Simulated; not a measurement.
Geometry relaxation of C$_{3}$H$_{5}$F

The run: geometry relaxation of C$_{3}$H$_{5}$F. Method and program: RKS PBE-D4/def2-SVP.

Figures and captions count atoms from 1; the log counts them from 0 in places.

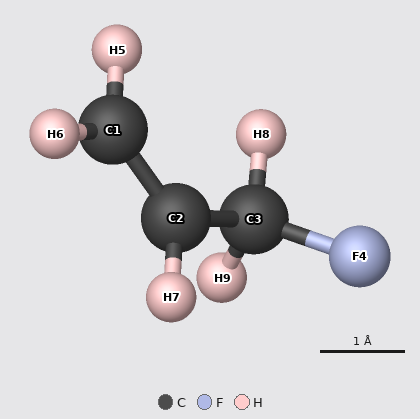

**Figure 1.** The input geometry (ball-and-stick view, seen at a tilt; atoms are numbered from 1 in the order of the input).

The input:
```yaml
crystal:
  periodic: [false, false, false]
  atoms:
    - { symbol: C, position_ang: [1.8476003, -0.55759265, 0.10908465] }
    - { symbol: C, position_ang: [0.682951, -0.18716104, -0.44776761] }
    - { symbol: C, position_ang: [-0.65072997, -0.30890994, 0.22126851] }
    - { symbol: F, position_ang: [-1.34211054, 0.89787494, 0.16619715] }
    - { symbol: H, position_ang: [1.89207332, -0.95728157, 1.13641919] }
    - { symbol: H, position_ang: [2.79997628, -0.48113941, -0.43748582] }
    - { symbol: H, position_ang: [0.66127233, 0.21903795, -1.47517964] }
    - { symbol: H, position_ang: [-0.53658912, -0.61656226, 1.28545593] }
    - { symbol: H, position_ang: [-1.27259359, -1.07932602, -0.29476236] }
basis:
  gaussian: { orbitals: def2-SVP }
hamiltonian:
  xc: pbe
  dispersion: d4
relax:
  f_tol: 0.002
  max_steps: 150
```

Machine: 2 threads of Intel Xeon @ 2.50GHz (Skylake/Cascade Lake), 189 GiB of memory available, shared host.

Launched with:
```bash
dft run input.yaml --threads 2 --pin off --max-ram 5120MiB --backend cpu --events-out ev --progress --plain --runs-dir out
```

The program's output:
```
The last accepted step is kept in [file] (removed where the run ends without a failure and the disk answers)
Engine: dft, x86_64-unknown-linux-gnu
Functional definition: PBE
  parameter kappa = 0.804
  parameter beta = 0.06672455060314922
  exchange = pbe_x(kappa = kappa, mu = beta*pi^2/3)
  correlation = pbe_c(beta = beta)
912 factors; their error is unknown
mean field evaluation 1: about -5890.7954 eV, gradient 4.8e1 eV
mean field evaluation 2: about -5886.5142 eV, gradient 6.2e1 eV
mean field evaluation 4: about -5897.0427 eV, gradient 3.8e0 eV
mean field evaluation 8: about -5897.0629 eV, gradient 1.3e-1 eV
mean field evaluation 16: about -5897.0113 eV, gradient 5.6e-5 eV
mean field -5897.01131927 eV, -216.7111688455 hartree, gradient 5.6e-5 eV, S^2 0.000000; 0 other end points of the search recorded, 0 dependent functions left out
the calculation of the forces begins
reference -5897.01134505 eV, -216.7111697929 hartree; 16, 16 occupied and 65, 65 virtual orbitals, 912 factors
relax step   1: F+E_penalty+E_count = -5897.13213216 eV  Δ(F+E_penalty+E_count) = +0.000e0 eV  max|allowed force component| = 2.729e-2 eV/Å  Δτ_max = 0.0000 Å  (25 SCF iters, accepted)
these checks for a lower state are left out or cut short: starts, cluster_reference, orbital_swaps, neighbouring_geometries, increment
912 factors; their error is unknown
mean field -5897.01128489 eV, -216.7111675818 hartree, gradient 9.2e-6 eV, S^2 0.000000; 0 other end points of the search recorded, 0 dependent functions left out
the calculation of the forces begins
reference -5897.01131066 eV, -216.7111685290 hartree; 16, 16 occupied and 65, 65 virtual orbitals, 912 factors
relax step   2: F+E_penalty+E_count = -5897.13209913 eV  Δ(F+E_penalty+E_count) = +3.303e-5 eV  max|allowed force component| = 2.726e-2 eV/Å  Δτ_max = 0.0039 Å  (32 SCF iters, rejected (line search))
these checks for a lower state are left out or cut short: starts, cluster_reference, orbital_swaps, neighbouring_geometries, increment
912 factors; their error is unknown
mean field -5897.01134319 eV, -216.7111697245 hartree, gradient 5.5e-6 eV, S^2 0.000000; 0 other end points of the search recorded, 0 dependent functions left out
the calculation of the forces begins
reference -5897.01136897 eV, -216.7111706718 hartree; 16, 16 occupied and 65, 65 virtual orbitals, 912 factors
relax step   3: F+E_penalty+E_count = -5897.13215628 eV  Δ(F+E_penalty+E_count) = -2.412e-5 eV  max|allowed force component| = 1.381e-2 eV/Å  Δτ_max = 0.0016 Å  (22 SCF iters, accepted)
these checks for a lower state are left out or cut short: starts, cluster_reference, orbital_swaps, neighbouring_geometries, increment
912 factors; their error is unknown
mean field evaluation 32: about -5897.0113 eV, gradient 4.1e-2 eV
mean field -5897.01134448 eV, -216.7111697719 hartree, gradient 1.6e-5 eV, S^2 0.000000; 0 other end points of the search recorded, 0 dependent functions left out
the calculation of the forces begins
reference -5897.01137026 eV, -216.7111707191 hartree; 16, 16 occupied and 65, 65 virtual orbitals, 912 factors
relax step   4: F+E_penalty+E_count = -5897.13215950 eV  Δ(F+E_penalty+E_count) = -3.227e-6 eV  max|allowed force component| = 7.362e-3 eV/Å  Δτ_max = 0.0007 Å  (22 SCF iters, accepted)
these checks for a lower state are left out or cut short: starts, cluster_reference, orbital_swaps, neighbouring_geometries, increment
912 factors; their error is unknown
mean field -5897.01134623 eV, -216.7111698362 hartree, gradient 7.8e-5 eV, S^2 0.000000; 0 other end points of the search recorded, 0 dependent functions left out
the calculation of the forces begins
reference -5897.01137201 eV, -216.7111707834 hartree; 16, 16 occupied and 65, 65 virtual orbitals, 912 factors
relax step   5: F+E_penalty+E_count = -5897.13216253 eV  Δ(F+E_penalty+E_count) = -3.022e-6 eV  max|allowed force component| = 9.387e-4 eV/Å  Δτ_max = 0.0004 Å  (19 SCF iters, accepted)
```

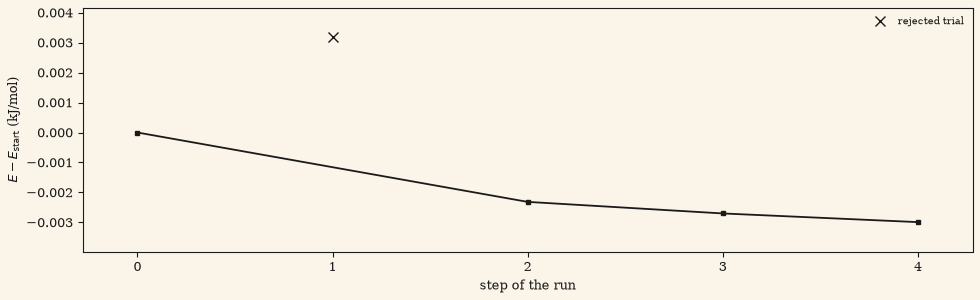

**Figure 2.** Progress of the relaxation, step by step (the first geometry is step 0 here and step 1 in the log). The energy falls by next to nothing (0.0 kJ/mol) in 4 geometry steps. The largest force component goes from 0.027 to 0.00094 eV/Å. The line search rejected the trial step at point 1 (counted from 0) and went back. No atom moves by more than 0.005 Å after the best rigid fit.

```
912 factors; their error is unknown
mean field -5897.01134623 eV, -216.7111698362 hartree, gradient 7.8e-5 eV, S^2 0.000000; 1 other end points of the search recorded, 0 dependent functions left out
the calculation of the forces begins
reference -5897.01137201 eV, -216.7111707834 hartree; 16, 16 occupied and 65, 65 virtual orbitals, 912 factors
Total energy: -5897.13218830 eV, -216.7156107003 hartree
Atom 0 at     1.847773    -0.556323     0.109530 Å, force    -0.000939     0.000343    -0.000717 eV/Å
Atom 1 at     0.683234    -0.186600    -0.448043 Å, force     0.000741    -0.000224    -0.000128 eV/Å
Atom 2 at    -0.650909    -0.308675     0.221273 Å, force    -0.000090    -0.000664    -0.000194 eV/Å
Atom 3 at    -1.342007     0.897609     0.167283 Å, force     0.000314     0.000439    -0.000236 eV/Å
Atom 4 at     1.891408    -0.956309     1.136944 Å, force     0.000010    -0.000160     0.000279 eV/Å
Atom 5 at     2.800477    -0.482884    -0.437532 Å, force     0.000751     0.000077     0.000391 eV/Å
Atom 6 at     0.660297     0.218540    -1.475887 Å, force    -0.000775     0.000121    -0.000010 eV/Å
Atom 7 at    -0.536297    -0.617564     1.285044 Å, force    -0.000383    -0.000330    -0.000052 eV/Å
Atom 8 at    -1.272127    -1.078853    -0.295381 Å, force     0.000371     0.000398     0.000668 eV/Å
Dipole moment:     0.179972    -0.284453    -0.008257 e Å
```

Trajectory as extended XYZ (Å, eV, eV/Å), 5 frames, from step=1 to step=5:
```
9
Properties=species:S:1:pos:R:3:forces:R:3 step=1 energy=-5897.13213
C     1.8476   -0.5576    0.1091   -0.0073   0.0119   0.0069
C     0.6830   -0.1872   -0.4478    0.0169   0.0011  -0.0066
C    -0.6507   -0.3089    0.2213   -0.0273   0.0068   0.0010
F    -1.3421    0.8979    0.1662    0.0098  -0.0134   0.0003
H     1.8921   -0.9573    1.1364   -0.0008  -0.0049   0.0036
H     2.8000   -0.4811   -0.4375    0.0097  -0.0054  -0.0063
H     0.6613    0.2190   -1.4752   -0.0070   0.0003  -0.0013
H    -0.5366   -0.6166    1.2855    0.0004  -0.0013  -0.0016
H    -1.2726   -1.0793   -0.2948    0.0055   0.0049   0.0040
9
Properties=species:S:1:pos:R:3:forces:R:3 step=2 energy=-5897.13210 accepted=F
C     1.8481   -0.5541    0.1104   -0.0066  -0.0273  -0.0102
C     0.6833   -0.1854   -0.4472    0.0088  -0.0009  -0.0039
C    -0.6508   -0.3088    0.2213   -0.0105   0.0132   0.0036
F    -1.3430    0.8972    0.1662    0.0022  -0.0071   0.0010
H     1.8918   -0.9577    1.1364    0.0007   0.0084   0.0049
H     2.7999   -0.4849   -0.4387    0.0043   0.0119   0.0043
H     0.6607    0.2192   -1.4753   -0.0031   0.0016   0.0003
H    -0.5367   -0.6168    1.2854    0.0005  -0.0010   0.0000
H    -1.2715   -1.0797   -0.2951    0.0038   0.0012   0.0001
9
Properties=species:S:1:pos:R:3:forces:R:3 step=3 energy=-5897.13216
C     1.8478   -0.5564    0.1095   -0.0043  -0.0011  -0.0001
C     0.6831   -0.1865   -0.4477    0.0104  -0.0005  -0.0038
C    -0.6508   -0.3088    0.2213   -0.0138   0.0075   0.0017
F    -1.3423    0.8976    0.1664    0.0047  -0.0074   0.0004
H     1.8919   -0.9572    1.1366   -0.0004   0.0000   0.0020
H     2.8002   -0.4827   -0.4379    0.0039   0.0006  -0.0007
H     0.6608    0.2191   -1.4753   -0.0039   0.0004  -0.0003
H    -0.5367   -0.6169    1.2853    0.0005  -0.0010  -0.0004
H    -1.2721   -1.0793   -0.2950    0.0029   0.0015   0.0011
9
Properties=species:S:1:pos:R:3:forces:R:3 step=4 energy=-5897.13216
C     1.8477   -0.5564    0.1096   -0.0018  -0.0005   0.0007
C     0.6832   -0.1866   -0.4479    0.0018   0.0024  -0.0036
C    -0.6509   -0.3086    0.2212   -0.0074   0.0015   0.0008
F    -1.3423    0.8977    0.1671    0.0050  -0.0061  -0.0005
H     1.8915   -0.9567    1.1368    0.0002  -0.0003   0.0022
H     2.8003   -0.4827   -0.4376    0.0038  -0.0002  -0.0009
H     0.6606    0.2186   -1.4757   -0.0021   0.0007  -0.0007
H    -0.5361   -0.6173    1.2851   -0.0015  -0.0004  -0.0005
H    -1.2721   -1.0790   -0.2953    0.0020   0.0030   0.0025
9
Properties=species:S:1:pos:R:3:forces:R:3 step=5 energy=-5897.13216
C     1.8478   -0.5563    0.1095   -0.0009   0.0003  -0.0007
C     0.6832   -0.1866   -0.4480    0.0007  -0.0002  -0.0001
C    -0.6509   -0.3087    0.2213   -0.0001  -0.0007  -0.0002
F    -1.3420    0.8976    0.1673    0.0003   0.0004  -0.0002
H     1.8914   -0.9563    1.1369    0.0000  -0.0002   0.0003
H     2.8005   -0.4829   -0.4375    0.0008   0.0001   0.0004
H     0.6603    0.2185   -1.4759   -0.0008   0.0001   0.0000
H    -0.5363   -0.6176    1.2850   -0.0004  -0.0003  -0.0001
H    -1.2721   -1.0789   -0.2954    0.0004   0.0004   0.0007
```

Key numbers:

| quantity | value |
| --- | --- |
| outcome | converged |
| total energy | −5897.1322 eV |
| mean-field energy | −5897.0114 eV |
| SCF solution under orbital rotations | stable |
| largest force (length of the vector) at the end | 0.001 eV/Å |
| wall time | 12 s (CPU time 21 s) |
| peak memory | 0.12 GiB |
